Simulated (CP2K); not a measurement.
# BSiNH4SCl2 (SMILES NB(Cl)[SiH](S)Cl), step by step

Wanted: a geometry optimisation (GFN2-xTB), then vibrational wavenumbers, then a saddle-point search of BSiNH4SCl2. 

The calculation is run with CP2K 2026.2.

4 further runs of the same task are left out: 1 that didn't finish, 3 set aside as unsound or not needed.

## (1) Starting point

The species is BSiNH4SCl2 (10 atoms), meant as a singlet with charge 0. SMILES: `NB(Cl)[SiH](S)Cl`. All atoms were displaced at random from a relaxed shape. The run starts from this shape.

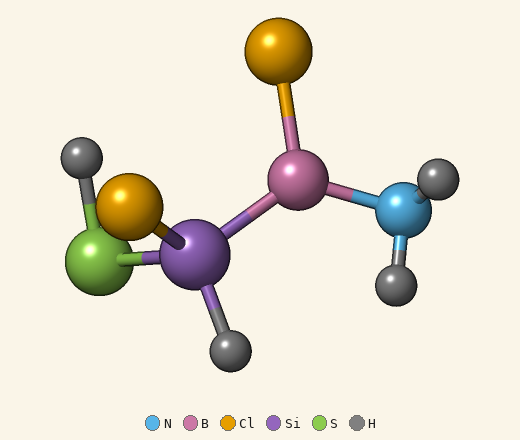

Viewed from a chosen angle; nitrogen blue, boron pink, chlorine amber, silicon purple, sulfur green, hydrogen grey.

## (2) A structure relaxation at GFN2-xTB (run 1)

The input, qs.inp:

```
&global
    project_name qs
    run_type GEO_OPT
    print_level LOW
&end global

&force_eval
    method Quickstep
    &dft
        # Quickstep
        &qs
            method XTB
            eps_default 1.0E-10
            &xtb
                gfn_type TBLITE
                &tblite
                    method GFN2
                &end tblite
                check_atomic_charges F
            &end xtb
        &end qs
        # no periodic images
        &poisson
            periodic NONE
            poisson_solver ANALYTIC
        &end poisson
        &scf
            scf_guess ATOMIC
            eps_scf 1.0E-07
            max_scf 150
            added_mos 2
            &diagonalization
                algorithm STANDARD
            &end diagonalization
            &mixing
                method DIRECT_P_MIXING
                alpha 0.4
            &end mixing
            &smear ON
                method FERMI_DIRAC
                electronic_temperature [K] 300
            &end smear
        &end scf
        &print
            &moments
                periodic F
                reference COM
                max_moment 1
            &end moments
            &mulliken OFF
            &end mulliken
            &hirshfeld OFF
            &end hirshfeld
        &end print
    &end dft
    &subsys
        # vacuum box
        &cell
            abc 16.4 17.3 15.3
            periodic NONE
        &end cell
        &coord
            SCALED T
            N    0.52106412   0.37954289   0.44060402
            B    0.52772576   0.46637879   0.46774598
            Cl   0.63407082   0.49810399   0.49381075
            Si   0.44410595   0.53781954   0.47768448
            S    0.45636905   0.62983838   0.39180781
            Cl   0.43571192   0.57686480   0.60819219
            H    0.45443442   0.37528624   0.43161539
            H    0.53672381   0.34759474   0.48904088
            H    0.36592918   0.49630821   0.45958219
            H    0.53260436   0.65240526   0.43971873
        &end coord
    &end subsys
&end force_eval

&motion
    &geo_opt
        optimizer BFGS
        max_iter 100
        max_force 1.0E-04
        rms_force 6.7E-05
    &end geo_opt
    # extra output
    &print
        &trajectory
            &each
                geo_opt 1
            &end each
        &end trajectory
        &forces ON
            &each
                geo_opt 1
            &end each
        &end forces
        &restart OFF
        &end restart
        &restart_history OFF
        &end restart_history
    &end print
&end motion
```

Command:

```sh
$ OMP_NUM_THREADS=1 cp2k.psmp -i qs.inp -o qs.out
```

The program printed:

```text
CP2K| version string:                                       CP2K version 2026.2
[...]
 GLOBAL| Method name                                                        CP2K
[...]
 GLOBAL| Run type                                                        GEO_OPT
[...]
                             - Atoms:                                         10
[...]
                             - Spherical basis functions:                     48
[...]
 Number of electrons:                                                         36
[...]
  *** SCF run converged in    28 steps ***
[...]
 ENERGY| Total FORCE_EVAL ( QS ) energy [hartree]            -20.327731992818087
[...]
 OPT| Step number                                                              0
[...]
 OPT| Total energy [hartree]                                      -20.3277319928
[...]
 OPT| Step number                                                             38
[...]
 OPT| Total energy [hartree]                                      -20.3953638149
[...]
 OPT| Step number                                                             39
[...]
 OPT| Total energy [hartree]                                      -20.3953640643
[...]
 ***                    GEOMETRY OPTIMIZATION COMPLETED                      ***
[...]
  *** SCF run converged in     1 steps ***
[...]
  Fermi energy:                                                -0.28754079508453
[...]
 TB_DIPOLE| Moment [Debye]         -0.76579919      -4.40416427      -1.06523042
 TB_DIPOLE| Derivative [a.u.]       0.00000000       0.00000000       0.00000000
 ENERGY| Total FORCE_EVAL ( QS ) energy [hartree]            -20.395364064348637
[...]
```

It took 2.6 s on 1 thread of Arm Neoverse V1, shared host.

Step by step:

| step | energy from the first frame kept (eV) | largest force (eV/Å) |
| --- | --- | --- |
| 1 | 0.0000 | 2.4905 |
| 3 | -0.4595 | 1.4873 |
| 5 | -0.6536 | 0.7309 |
| 7 | -0.7178 | 0.6475 |
| 9 | -0.7440 | 0.1871 |
| 11 | -0.7531 | 0.2055 |
| 13 | -0.7623 | 0.2041 |
| 15 | -0.7718 | 0.1794 |
| 17 | -0.7756 | 0.0980 |
| 19 | -0.7773 | 0.0618 |
| 21 | -0.7780 | 0.0325 |
| 23 | -0.7785 | 0.0492 |
| 25 | -0.7795 | 0.0614 |
| 27 | -0.7808 | 0.0522 |
| 29 | -0.7813 | 0.0325 |
| 31 | -0.7814 | 0.0120 |
| 33 | -0.7815 | 0.0123 |
| 35 | -0.7816 | 0.0188 |
| 37 | -0.7816 | 0.0075 |
| 39 | -0.7816 | 0.0043 |
| 40 | -0.7816 | 0.0043 |

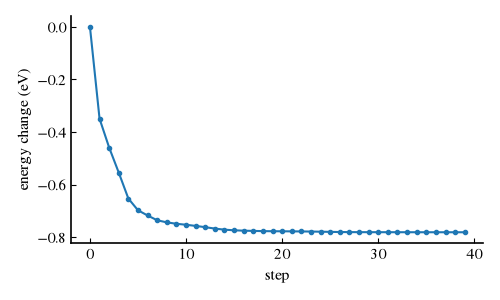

Energy along the run.

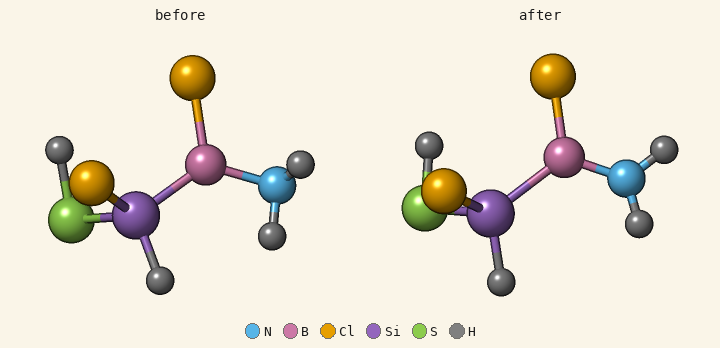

Before and after, at one scale.

After the run. Bond lengths: N1–B2 1.381 Å, B2–Cl3 1.746 Å, B2–Si4 1.968 Å, Si4–S5 2.170 Å, Si4–Cl6 2.037 Å, N1–H7 1.006 Å, N1–H8 1.009 Å, Si4–H9 1.463 Å, S5–H10 1.325 Å. Some angles: N1–B2–Cl3 116.5°, N1–B2–Si4 123.2°, Cl3–B2–Si4 120.2°, B2–Si4–S5 110.7°, B2–Si4–Cl6 111.6°, S5–Si4–Cl6 109.4°, B2–N1–H7 124.1°, B2–N1–H8 123.2°, B2–Si4–H9 118.4°, S5–Si4–H9 99.8°.

## (3) Vibrational wavenumbers at GFN2-xTB (run 2)

The input, gas.inp:

```
&GLOBAL
 PROJECT_NAME gas
 RUN_TYPE VIBRATIONAL_ANALYSIS
 PRINT_LEVEL LOW
&END GLOBAL

&VIBRATIONAL_ANALYSIS
 DX 0.01
 INTENSITIES T
 NPROC_REP 1
 &PRINT
  &PROGRAM_RUN_INFO ON
  &END PROGRAM_RUN_INFO
 &END PRINT
&END VIBRATIONAL_ANALYSIS

&FORCE_EVAL
 METHOD Quickstep
 &DFT
  &QS
   METHOD XTB
   EPS_DEFAULT 1.0E-10
   &XTB
    GFN_TYPE TBLITE
    &TBLITE
     METHOD GFN2
    &END TBLITE
    CHECK_ATOMIC_CHARGES F
   &END XTB
  &END QS
  &POISSON
   PERIODIC NONE
   POISSON_SOLVER ANALYTIC
  &END POISSON
  &SCF
   SCF_GUESS ATOMIC
   EPS_SCF 1.0E-08
   MAX_SCF 150
   ADDED_MOS 2
   &DIAGONALIZATION
    ALGORITHM STANDARD
   &END DIAGONALIZATION
   &MIXING
    METHOD DIRECT_P_MIXING
    ALPHA 0.4
   &END MIXING
   &SMEAR ON
    METHOD FERMI_DIRAC
    ELECTRONIC_TEMPERATURE [K] 300
   &END SMEAR
  &END SCF
  &PRINT
   &MOMENTS
    PERIODIC F
    REFERENCE COM
    MAX_MOMENT 1
   &END MOMENTS
   &MULLIKEN OFF
   &END MULLIKEN
   &HIRSHFELD OFF
   &END HIRSHFELD
  &END PRINT
 &END DFT
 &SUBSYS
  &CELL
   ABC 16.4 17.1 15.2
   PERIODIC NONE
  &END CELL
  &COORD
   SCALED T
   N    0.52298863   0.39052477   0.45982799
   B    0.53460076   0.46861477   0.47932398
   Cl   0.63448180   0.49766658   0.50191918
   Si   0.44536174   0.54556564   0.48191260
   S    0.47133564   0.64258190   0.39427484
   Cl   0.42571588   0.58703442   0.60572516
   H    0.46854479   0.36673330   0.44523720
   H    0.56879973   0.35117278   0.45819891
   H    0.36551820   0.52215108   0.44810648
   H    0.54982399   0.64882722   0.41376069
  &END COORD
 &END SUBSYS
&END FORCE_EVAL
```

Command:

```sh
$ OMP_NUM_THREADS=1 cp2k.psmp -i gas.inp > gas.out 2>&1
```

The program printed:

```text
CP2K| version string:                                       CP2K version 2026.2
[...]
 GLOBAL| Method name                                                        CP2K
[...]
 GLOBAL| Run type                                           VIBRATIONAL_ANALYSIS
[...]
                             - Atoms:                                         10
[...]
                             - Spherical basis functions:                     48
[...]
  Dipole moment [Debye]
    X=   -0.00364737 Y=   -0.00021716 Z=    0.00775575     Total=     0.00857334
 VIB|
[...]
 VIB|Frequency (cm^-1)  6.8886164861E+00    7.0814873347E+01    8.0364649331E+01
 VIB|IR int (KM/Mole)   1.9280476045E+00    1.2853472023E+00    4.0269437894E+00
[...]
 VIB|Frequency (cm^-1)  1.3451903340E+03    1.5221413055E+03    2.2566692333E+03
 VIB|IR int (KM/Mole)   1.7212927561E+02    4.9107238847E+01    1.1700589285E+02
[...]
 VIB|Frequency (cm^-1)  2.4592156418E+03    3.4614003059E+03    3.5147129444E+03
 VIB|IR int (KM/Mole)   1.9176152903E+01    1.1917509664E+01    5.6769109106E+00
[...]
```

Run time: 3.9 s. Hardware: 1 thread of Arm Neoverse V1, shared host.

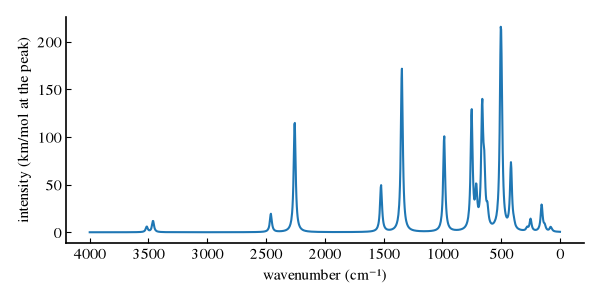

Harmonic infrared spectrum, unscaled, lines broadened by 10 cm⁻¹.

## (4) A transition-state search at GFN2-xTB (run 3)

The input, job.inp:

```
&GLOBAL
  PROJECT job
  RUN_TYPE GEO_OPT
  PRINT_LEVEL LOW
&END GLOBAL
&FORCE_EVAL
  METHOD QS
  &DFT
    &QS
      METHOD XTB
      EPS_DEFAULT 1.0E-10
      &XTB
        GFN_TYPE TBLITE
        &TBLITE
          METHOD GFN2
        &END TBLITE
        CHECK_ATOMIC_CHARGES F
      &END XTB
    &END QS
    &POISSON
      PERIODIC NONE
      POISSON_SOLVER ANALYTIC
    &END POISSON
    ! self-consistent field
    &SCF
      SCF_GUESS ATOMIC
      EPS_SCF 1.0E-08
      MAX_SCF 150
      ADDED_MOS 2
      &DIAGONALIZATION
        ALGORITHM STANDARD
      &END DIAGONALIZATION
      &MIXING
        METHOD DIRECT_P_MIXING
        ALPHA 0.4
      &END MIXING
      &SMEAR ON
        METHOD FERMI_DIRAC
        ELECTRONIC_TEMPERATURE [K] 300
      &END SMEAR
    &END SCF
    ! extra output
    &PRINT
      &MOMENTS
        PERIODIC F
        REFERENCE COM
        MAX_MOMENT 1
      &END MOMENTS
      &MULLIKEN OFF
      &END MULLIKEN
      &HIRSHFELD OFF
      &END HIRSHFELD
    &END PRINT
  &END DFT
  ! structure
  &SUBSYS
    &CELL
      ABC 16.4 17.1 15.2
      PERIODIC NONE
    &END CELL
    &COORD
      SCALED T
      N    0.51982171   0.39110789   0.47189770
      B    0.53309750   0.47113848   0.48037572
      Cl   0.63447890   0.50176053   0.49273605
      Si   0.44426896   0.54863216   0.47963849
      S    0.47426463   0.64739877   0.39609000
      Cl   0.41968963   0.58721292   0.60391000
      H    0.46438067   0.36611538   0.46412533
      H    0.56522628   0.35123936   0.47261763
      H    0.36552110   0.52607713   0.44205724
      H    0.55343274   0.64876064   0.41436697
    &END COORD
  &END SUBSYS
&END FORCE_EVAL
&MOTION
  &GEO_OPT
    TYPE TRANSITION_STATE
    OPTIMIZER CG
    MAX_ITER 60
    MAX_FORCE 6.0E-4
    RMS_FORCE 4.0E-4
    &CG
      &LINE_SEARCH
        TYPE 2PNT
        &2PNT
          MAX_ALLOWED_STEP 0.15
          LINMIN_GRAD_ONLY T
        &END 2PNT
      &END LINE_SEARCH
    &END CG
    &TRANSITION_STATE
      METHOD DIMER
      &DIMER
        DR [angstrom] 0.01
        INTERPOLATE_GRADIENT T
        ANGLE_TOLERANCE [deg] 5.0
        &ROT_OPT
          OPTIMIZER CG
          MAX_ITER 10
          &CG
            &LINE_SEARCH
              TYPE 2PNT
              &2PNT
                MAX_ALLOWED_STEP 0.15
              &END 2PNT
            &END LINE_SEARCH
          &END CG
        &END ROT_OPT
        &DIMER_VECTOR
           -0.05971  -0.07220   0.40248
           -0.00515  -0.00583   0.06754
            0.04407   0.04787  -0.24360
            0.00832   0.01273  -0.03357
            0.14023   0.07259   0.09075
           -0.15350  -0.08604  -0.01962
           -0.09242  -0.11328   0.60976
           -0.07305  -0.08987   0.47390
            0.04426   0.04213  -0.14833
            0.16253  -0.09442   0.05400
        &END DIMER_VECTOR
      &END DIMER
    &END TRANSITION_STATE
  &END GEO_OPT
  &PRINT
    &TRAJECTORY
      &EACH
        GEO_OPT 1
      &END EACH
    &END TRAJECTORY
    &FORCES ON
      &EACH
        GEO_OPT 1
      &END EACH
    &END FORCES
    &RESTART OFF
    &END RESTART
    &RESTART_HISTORY OFF
    &END RESTART_HISTORY
  &END PRINT
&END MOTION
```

Command:

```sh
$ OMP_NUM_THREADS=1 cp2k.psmp job.inp > job.out
```

The program printed:

```text
CP2K| version string:                                       CP2K version 2026.2
 CP2K| Input file name                                                   job.inp

[... 181 lines left out ...]
  *** SCF run converged in    17 steps ***
[... 611 lines left out ...]
 OPT| RMS gradient is converged                                              YES
[... 667 lines left out ...]
  Non-self consistent dispersion energy:                        0.00003027760220
[... 618 lines left out ...]
  Self-consistent dispersion energy:                           -0.00887858444974
[... 618 lines left out ...]
 write_final_structure: Done!
[... 22 lines left out ...]
 -------------------------------------------------------------------------------
```

It took 12 s on 1 thread of Arm Neoverse V1, shared host.

The run stopped without converging.

## (5) Results

```
                                                  quantity                      value
                  run 1, GFN2-xTB: total energy at the end               -20.39536 Eh
run 1, GFN2-xTB: dipole moment (from atomic charges alone)                     4.60 D
               run 2, GFN2-xTB: lowest harmonic wavenumber                     7 cm⁻¹
              run 2, GFN2-xTB: highest harmonic wavenumber                  3515 cm⁻¹
                        run 2, GFN2-xTB: zero-point energy               133.2 kJ/mol
                                           run 3, GFN2-xTB  no result (not converged)
```

What this shows: The dipole (run 1, GFN2-xTB) comes from point charges on the atoms alone, without atomic dipoles, so it is partial. The optimisation (run 1, GFN2-xTB) took 39 steps and changed the energy by -1.840 eV. All 24 modes (run 2, GFN2-xTB) are real, though the softest (7 cm⁻¹) is within numerical noise. 1 of the 3 runs did not end normally.
